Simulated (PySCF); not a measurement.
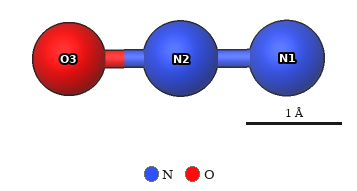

*The input geometry (ball-and-stick view, seen on its broad side; atoms are numbered from 1 in the order of the input).*

## Geometry relaxation, with input and output: N2O

The run: geometry relaxation of N2O, SMILES N#[N+][O-]. Method and program: CAM-B3LYP/ma-def2-SVP, RKS (PySCF 2.14.0).

The geometry comes from this level: PBE0-D4/def2-TZVP symmetrised. Figures and captions count atoms from 1; the log counts them from 0 in places.

The program's output
```
#|     Arguments passed to driver run_optimizer():      |#
convergence_set           GAU_TIGHT
customengine              <pyscf.geomopt.geometric_solver.PySCFEngine object>
maxiter                   60
----------------------------------------------------------
Custom engine selected.
Bonds will be generated from interatomic distances less than 1.20 times sum of covalent radii
9 internal coordinates being used (instead of 9 Cartesians)
Internal coordinate system (atoms numbered from 1):
Distance 1-2
Distance 2-3
LinearAngleX 1-2-3
LinearAngleY 1-2-3
Translation-X 1-3
Translation-Y 1-3
Translation-Z 1-3
Rotation-A 1-3
Rotation-B 1-3
Rotation-C 1-3
<class 'geometric.internal.Distance'> : 2
<class 'geometric.internal.LinearAngle'> : 2
<class 'geometric.internal.TranslationX'> : 1
<class 'geometric.internal.TranslationY'> : 1
<class 'geometric.internal.TranslationZ'> : 1
<class 'geometric.internal.RotationA'> : 1
<class 'geometric.internal.RotationB'> : 1
<class 'geometric.internal.RotationC'> : 1
> ===== Optimization Info: ====
> Job type: Energy minimization
> Maximum number of optimization cycles: 60
> Initial / maximum trust radius (Angstrom): 0.100 / 0.300
> Convergence Criteria:
> Will converge when all 5 criteria are reached:
>  |Delta-E| < 1.00e-06
>  RMS-Grad  < 1.00e-05
>  Max-Grad  < 1.50e-05
>  RMS-Disp  < 4.00e-05
>  Max-Disp  < 6.00e-05
> === End Optimization Info ===

Geometry optimization cycle 1
Cartesian coordinates (Angstrom)
 Atom        New coordinates             dX        dY        dZ
   N   0.000000   0.000000  -1.136938    0.000000  0.000000  0.000000
   N   0.000000   0.000000  -0.018726    0.000000  0.000000  0.000000
   O   0.000000   0.000000   1.155664    0.000000  0.000000  0.000000

WARN: Mole.unit (angstrom) is changed to Bohr

converged SCF energy = -184.458078624049
--------------- RKS_Scanner gradients ---------------
         x                y                z
0 N    -0.0000000000    -0.0000000000     0.0109538125
1 N    -0.0000000000    -0.0000000000    -0.0014063615
2 O     0.0000000000     0.0000000000    -0.0095481063
----------------------------------------------
cycle 1: E = -184.458078624  dE = -184.458  norm(grad) = 0.014599
Step    0 : Gradient = 8.429e-03/1.095e-02 (rms/max) Energy = -184.4580786240
Hessian Eigenvalues: 5.00000e-02 5.00000e-02 5.00000e-02 ... 2.50000e-01 1.18821e+00 1.59560e+00

Geometry optimization cycle 2
Cartesian coordinates (Angstrom)
 Atom        New coordinates             dX        dY        dZ
   N   0.000000   0.000000  -1.140770    0.000000  0.000000 -0.003832
   N   0.000000  -0.000000  -0.018926    0.000000 -0.000000 -0.000200
   O  -0.000000  -0.000000   1.159717   -0.000000 -0.000000  0.004053
converged SCF energy = -184.458163326863
--------------- RKS_Scanner gradients ---------------
         x                y                z
0 N    -0.0000000000     0.0000000000     0.0005756707
1 N    -0.0000000000    -0.0000000000     0.0011907030
2 O    -0.0000000000     0.0000000000    -0.0017669905
----------------------------------------------
cycle 2: E = -184.458163327  dE = -8.47028e-05  norm(grad) = 0.00220713
Step    1 : Displace = 3.222e-03/4.046e-03 (rms/max) Trust = 1.000e-01 (=) Grad = 1.274e-03/1.767e-03 (rms/max) E (change) = -184.4581633269 (-8.470e-05) Quality = 1.115
Hessian Eigenvalues: 5.00000e-02 5.00000e-02 5.00000e-02 ... 2.50000e-01 1.02842e+00 1.62327e+00

Geometry optimization cycle 3
Cartesian coordinates (Angstrom)
 Atom        New coordinates             dX        dY        dZ
   N   0.000000   0.000000  -1.141227    0.000000  0.000000 -0.000457
   N   0.000000  -0.000000  -0.019145    0.000000  0.000000 -0.000219
   O  -0.000000  -0.000000   1.160415    0.000000 -0.000000  0.000698
converged SCF energy = -184.458165127249
--------------- RKS_Scanner gradients ---------------
         x                y                z
0 N     0.0000000000    -0.0000000000    -0.0002039005
1 N     0.0000000000     0.0000000000     0.0004190640
2 O     0.0000000000    -0.0000000000    -0.0002157661
----------------------------------------------
cycle 3: E = -184.458165127  dE = -1.80039e-06  norm(grad) = 0.000513561
Step    2 : Displace = 4.981e-04/6.909e-04 (rms/max) Trust = 1.414e-01 (+) Grad = 2.965e-04/4.191e-04 (rms/max) E (change) = -184.4581651272 (-1.800e-06) Quality = 1.084
Hessian Eigenvalues: 4.99997e-02 5.00000e-02 5.00000e-02 ... 2.50000e-01 8.92704e-01 1.71109e+00

Geometry optimization cycle 4
Cartesian coordinates (Angstrom)
 Atom        New coordinates             dX        dY        dZ
   N   0.000000   0.000000  -1.141220   -0.000000  0.000000  0.000007
   N   0.000000  -0.000000  -0.019202   -0.000000 -0.000000 -0.000057
   O  -0.000000  -0.000000   1.160487   -0.000000 -0.000000  0.000071
converged SCF energy = -184.458165171341
--------------- RKS_Scanner gradients ---------------
         x                y                z
0 N    -0.0000000000    -0.0000000000    -0.0000609299
1 N     0.0000000000    -0.0000000000     0.0000767503
2 O     0.0000000000    -0.0000000000    -0.0000164205
----------------------------------------------
cycle 4: E = -184.458165171  dE = -4.40923e-08  norm(grad) = 9.93614e-05
Step    3 : Displace = 5.236e-05/6.434e-05 (rms/max) Trust = 2.000e-01 (+) Grad = 5.737e-05/7.675e-05 (rms/max) E (change) = -184.4581651713 (-4.409e-08) Quality = 1.150
Hessian Eigenvalues: 4.99879e-02 5.00000e-02 5.00000e-02 ... 2.50000e-01 8.60521e-01 1.51560e+00

Geometry optimization cycle 5
Cartesian coordinates (Angstrom)
 Atom        New coordinates             dX        dY        dZ
   N   0.000000   0.000000  -1.141202    0.000000  0.000000  0.000018
   N   0.000000   0.000000  -0.019206   -0.000000  0.000000 -0.000005
   O  -0.000000  -0.000000   1.160495   -0.000000  0.000000  0.000009
converged SCF energy = -184.458165172908
--------------- RKS_Scanner gradients ---------------
         x                y                z
0 N     0.0000000000     0.0000000000    -0.0000013728
1 N     0.0000000000    -0.0000000000     0.0000014993
2 O     0.0000000000     0.0000000000    -0.0000007264
----------------------------------------------
cycle 5: E = -184.458165173  dE = -1.56712e-09  norm(grad) = 2.1587e-06
```

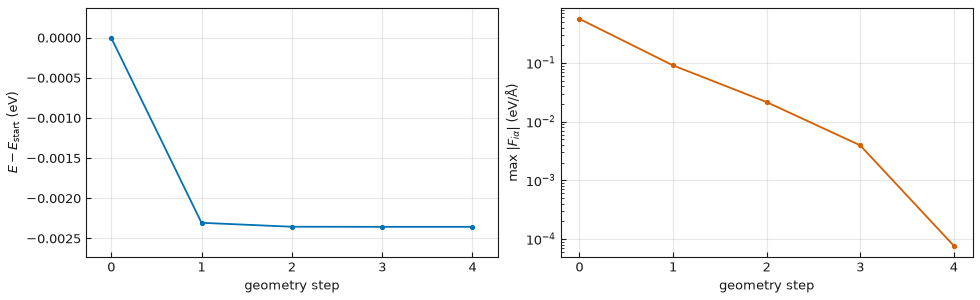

*Progress of the relaxation, step by step (steps are counted from 0).*

O3 moves most after the best rigid fit: 0.005 Å. Largest moves by element: O 0.005 Å, N 0.004 Å. Among the contacts that change: N2–O3 1.174 → 1.180 Å. After 4 geometry steps the energy has fallen by 0.002 eV. Largest force component: 0.56 eV/Å at the start, under 0.0001 eV/Å at the end. (Atoms are counted from 1 in the order of the input.)

```
Step    4 : Displace = 9.422e-06/1.210e-05 (rms/max) Trust = 2.828e-01 (+) Grad = 1.246e-06/1.499e-06 (rms/max) E (change) = -184.4581651729 (-1.567e-09) Quality = 1.026
Hessian Eigenvalues: 4.99879e-02 5.00000e-02 5.00000e-02 ... 2.50000e-01 8.60521e-01 1.51560e+00
Converged! =D

converged: True
N           0.00000000        0.00000000       -1.14120198
N           0.00000000        0.00000000       -0.01920614
O          -0.00000000       -0.00000000        1.16049532
converged SCF energy = -184.458165172917
E(CAM-B3LYP) = -184.458165173
Mode                                 0                   1                   2
Irrep
Freq [cm^-1]                      575.8459            575.8459           1392.2815
Reduced mass [au]                  14.2581             14.2581             15.1158
Force const [Dyne/A]                2.7856              2.7856             17.2637
Char temp [K]                     828.5140            828.5140           2003.1831
Normal mode                   x     y     z       x     y     z       x     y     z
       0   N                 0.01  0.11  0.00   -0.11  0.01 -0.00    0.00  0.00 -0.16
       1   N                -0.03 -0.22  0.00    0.22 -0.03 -0.00   -0.00 -0.00 -0.06
       2   O                 0.01  0.09 -0.00   -0.09  0.01  0.00    0.00  0.00  0.19
Mode                                 3
Irrep
Freq [cm^-1]                     2447.3005
Reduced mass [au]                  14.0901
Force const [Dyne/A]               49.7208
Char temp [K]                    3521.1206
Normal mode                   x     y     z
       0   N                 0.00  0.00  0.15
       1   N                -0.00 -0.00 -0.21
       2   O                 0.00  0.00  0.05
temperature 298.1500 [K]
pressure 101325.00 [Pa]
Rotational constants [GHz] inf 12.73888 12.73888
Symmetry number 1
Zero-point energy (ZPE) 0.01137 [Eh]   29854.447 [J/mol]
                           tot       elec      trans        rot        vib
Entropy [J/mol/K]       219.928      0.000    155.945     59.778      4.205
Cv [J/mol/K]             30.316      0.000     12.472      8.314      9.530
Cp [J/mol/K]             38.630      0.000     20.786      8.314      9.530
Internal energy [J/mol]                      3718.434   2478.956  30787.184
Internal energy [Eh]   -184.44408  -184.45817
Enthalpy [J/mol]                             6197.391   2478.956  30787.184
Enthalpy [Eh]          -184.44313
Gibbs free energy [J/mol]                  -40297.535 -15343.870  29533.518
Gibbs free energy [Eh] -184.46811
```

Trajectory as extended XYZ (Å, eV, eV/Å), 5 frames, from step=0 to step=4
```
3
Properties=species:S:1:pos:R:3:forces:R:3 step=0 energy=-5019.36002
N     0.0000    0.0000   -1.1369    0.0000   0.0000  -0.5633
N     0.0000    0.0000   -0.0187    0.0000   0.0000   0.0723
O     0.0000    0.0000    1.1557    0.0000   0.0000   0.4910
3
Properties=species:S:1:pos:R:3:forces:R:3 step=1 energy=-5019.36233
N     0.0000    0.0000   -1.1408    0.0000   0.0000  -0.0296
N     0.0000    0.0000   -0.0189    0.0000   0.0000  -0.0612
O     0.0000    0.0000    1.1597    0.0000   0.0000   0.0909
3
Properties=species:S:1:pos:R:3:forces:R:3 step=2 energy=-5019.36238
N     0.0000    0.0000   -1.1412    0.0000   0.0000   0.0105
N     0.0000    0.0000   -0.0191    0.0000   0.0000  -0.0215
O     0.0000    0.0000    1.1604    0.0000   0.0000   0.0111
3
Properties=species:S:1:pos:R:3:forces:R:3 step=3 energy=-5019.36238
N     0.0000    0.0000   -1.1412    0.0000   0.0000   0.0031
N     0.0000    0.0000   -0.0192    0.0000   0.0000  -0.0039
O     0.0000    0.0000    1.1605    0.0000   0.0000   0.0008
3
Properties=species:S:1:pos:R:3:forces:R:3 step=4 energy=-5019.36238
N     0.0000    0.0000   -1.1412    0.0000   0.0000   0.0001
N     0.0000    0.0000   -0.0192    0.0000   0.0000  -0.0001
O     0.0000    0.0000    1.1605    0.0000   0.0000   0.0000
```

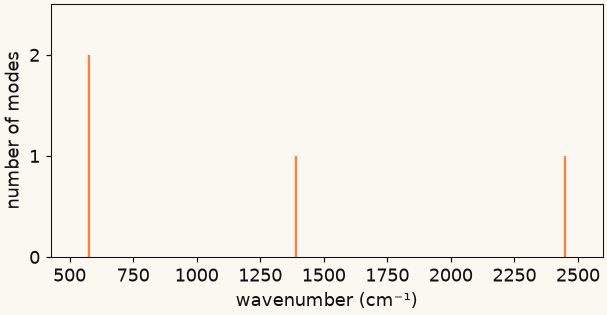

*Harmonic vibrational wavenumbers from the force constants; neighbouring modes closer than 9 cm⁻¹ are counted in one stick.*

4 modes from 576 to 2447 cm⁻¹, none imaginary.

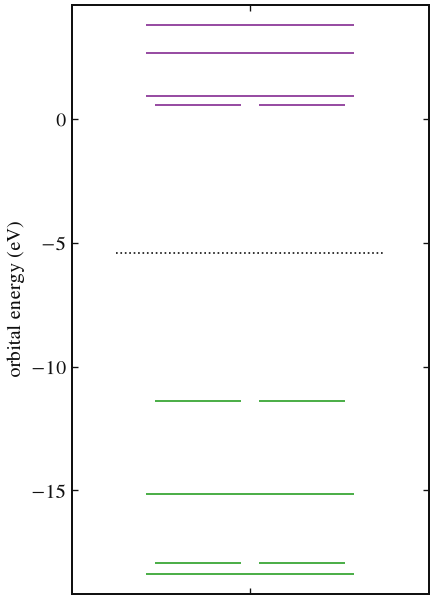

*Orbital energies near the frontier; the dotted line parts filled from empty levels, and levels within 0.02 eV of each other stand side by side.*

Highest filled −11.38 eV, lowest empty 0.54 eV, 11.92 eV apart.

The run was set up as follows.

Input file (run.py)
```python
# N#[N+][O-]
from pyscf import gto, dft, symm
from pyscf.hessian import thermo
from pyscf.geomopt.geometric_solver import kernel as optimise

system = gto.Mole()
system.atom = 'start.xyz'
system.max_memory = 1860
system.verbose = 3
system.basis = 'ma-def2-svp'
system.build()

myscf = dft.RKS(system, xc='cam-b3lyp')
myscf.grids.level = 4
myscf.conv_tol = 1e-10
converged, mol_eq = optimise(myscf, maxsteps=60, convergence_set='GAU_TIGHT')
print('converged:', converged)
print(mol_eq.tostring())

myscf.reset(mol_eq)
system = mol_eq
myscf.kernel()
if not myscf.converged:
    myscf = myscf.newton().run(myscf.mo_coeff, myscf.mo_occ)
e_tot = myscf.e_tot
print('E(%s) = %.9f' % ('CAM-B3LYP', e_tot))
hess = myscf.Hessian().kernel()
modes = thermo.harmonic_analysis(system, hess)
thermo.dump_normal_mode(system, modes)
symm.geom.TOLERANCE = 1e-3  # for the symmetry number
th = thermo.thermo(myscf, modes['freq_au'], 298.15, 101325)
thermo.dump_thermo(system, th)
```

File start.xyz
```
3

N      0.000000     0.000000    -1.136938
N      0.000000     0.000000    -0.018726
O      0.000000     0.000000     1.155664
```

Launched with:
```bash
OMP_NUM_THREADS=1 python run.py
```

Results in brief

| quantity | value |
| --- | --- |
| outcome | converged |
| total energy | −184.458165 hartree |
| basis functions | 54 |
| HOMO | −11.38 eV |
| LUMO | 0.54 eV |
| zero-point energy | 0.011371 hartree |
| dipole moment | 0.21 D |
| wavenumbers, lowest and highest | 576 and 2447 cm⁻¹ |
| hardware | 1 thread of Arm Neoverse N1, 24 GiB of memory available, shared host |
| wall time | 72 s |
| peak memory | 0.78 GiB |
